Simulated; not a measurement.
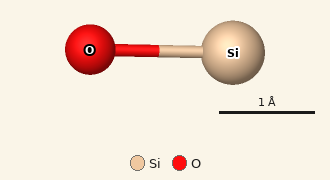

The input geometry (ball-and-stick view, seen at an oblique angle). Bond lengths as drawn: O–Si 1.53 Å.

SiO: single-point calculation

SiO, computed with CCSD(T)/def2-TZVPP, RHF.

The geometry was optimised with B3LYP/def2-SVP.

## Input file
```yaml
crystal:
  periodic: [false, false, false]
  atoms:
    - {symbol: Si, position_ang: [0.004965, 0.008768, 0.003699]}
    - {symbol: O, position_ang: [-0.702705, -1.238378, -0.522459]}
basis:
  gaussian:
    orbitals: def2-TZVPP
correlation:
  method: ccsd_t
  frozen_orbitals: {O: 1, Si: 5}
scf:
  omitted_lower_state_checks: [cluster_reference, increment]
```

Run on 1 thread of Arm Neoverse V2, 24 GiB of memory available, shared host.

Run as:
```bash
dft run in.yaml --threads 1 --pin off --max-ram 3480MiB --events-out events.jsonl --progress --plain --runs-dir runs
```

## What the program printed
```
Functional definition: HF
  name "HF"
  exchange = exact_x
  correlation = 0
these checks for a lower state are left out or cut short: cluster_reference, increment
451 factors; integrals over basis functions are off by at most 1.6e-3 eV
mean field evaluation 1: about -9895.6188 eV, gradient 4.9e1 eV
mean field evaluation 2: about -9895.6211 eV, gradient 4.9e1 eV
mean field evaluation 4: about -9900.5482 eV, gradient 2.8e0 eV
mean field evaluation 8: about -9900.5853 eV, gradient 1.3e-1 eV
mean field -9900.58542089 eV, -363.8398033601 hartree, gradient 8.4e-6 eV, S^2 0.000000; 0 other end points of the search recorded, 0 dependent functions left out
6 core orbitals not correlated: weight in the atoms' cores, before any rotation towards them, 1.000 or more for the frozen orbitals, at most 0.000 for the correlated occupied ones
reference -9900.58542089 eV, -363.8398033601 hartree; 5, 5 occupied and 62, 62 virtual orbitals, 451 factors
second order -9.16982946 eV of doubles, -0.00000000 eV of singles
cycle   1  -8.71910020 eV  change    4.5e-1 eV  update   1.3e-1
cycle   2  -9.09408337 eV  change   -3.7e-1 eV  update   5.9e-2
cycle   3  -9.22891846 eV  change   -1.3e-1 eV  update   2.7e-2
cycle   4  -9.20843703 eV  change    2.0e-2 eV  update   7.3e-3
cycle   5  -9.20876444 eV  change   -3.3e-4 eV  update   2.7e-3
cycle   6  -9.20964492 eV  change   -8.8e-4 eV  update   9.0e-4
cycle   7  -9.20902855 eV  change    6.2e-4 eV  update   3.1e-4
cycle   8  -9.20904335 eV  change   -1.5e-5 eV  update   8.2e-5
cycle   9  -9.20905346 eV  change   -1.0e-5 eV  update   2.6e-5
cycle  10  -9.20903180 eV  change    2.2e-5 eV  update   8.9e-6
cycle  11  -9.20903027 eV  change    1.5e-6 eV  update   4.1e-6
perturbative correction -0.48701240 eV, -0.0178973755 hartree
Total energy: -9910.28146356 eV, -364.1961263559 hartree
Checks for a lower state left out: cluster_reference, increment
```

## Results in brief

```tsv
quantity	value
outcome	converged
total energy	−364.196126 hartree
SCF energy	−363.839803 hartree
MP2 energy	−364.176788 hartree
CCSD energy	−364.178229 hartree
correlation energy	−0.356323 hartree
(T) correction	−0.017897 hartree
basis functions	73
T1 diagnostic	0.027
SCF solution under orbital rotations	stable
wall time	0.93 s
peak memory	0.14 GiB
```
